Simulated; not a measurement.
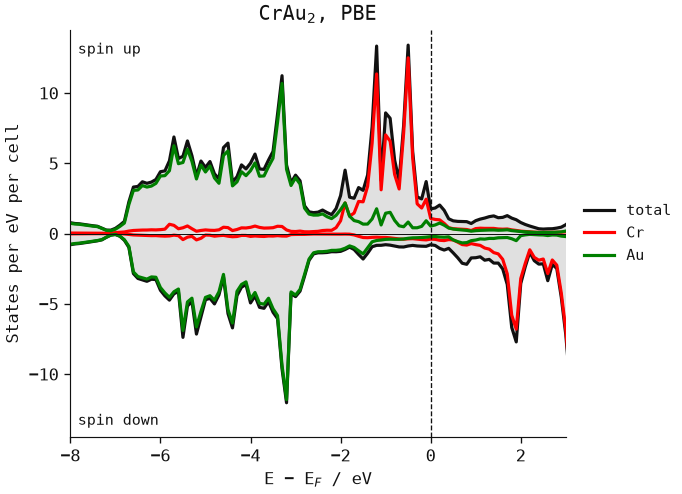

Density of states. Energies are counted from the Fermi level. The partial curves are projected on Löwdin-orthogonalised atomic shells. Spin-down states are drawn negative.

System: CrAu₂, space group Fd-3m (No. 227), 6 atoms in the cell.

Method: DFT PBE, scalar-relativistic, plane waves, PAW, spin-polarised, 8×8×8 k mesh, Gaussian smearing of 0.1 eV.

Metal or insulator, and how many states lie at the Fermi level?

Answer. It is a metal. The density of states at the Fermi level is about 3.3 per eV and cell (mean within 0.25 eV), or 0.54 per atom.

How spin-polarised are the states at the Fermi level?

Answer. At the Fermi level spin up gives about 2.4 and spin down about 0.9 states per eV, a polarisation (up − down)/(up + down) of about 0.4.

What carries the states at the Fermi level?

Answer. By projected weight, the states within 0.3 eV of the Fermi level are Cr (70 %) and Au (30 %).

The structure is an invented one, so it need not be a known or stable phase. A lower state was found for this cell. Spin-orbit coupling is left out, which matters for Au.

Run time: the run behind this (6 atoms in its input, 2 SCF iterations) took 96 s (wall time) on one thread of Arm Neoverse V2, with a peak memory of 0.8 GiB. Command: `dft run input.yaml --threads 1 --pin off --max-ram 2560MiB --backend cpu --events-out ev --progress --plain --runs-dir out`. The host was shared, so the time is rough. The program was a development build.
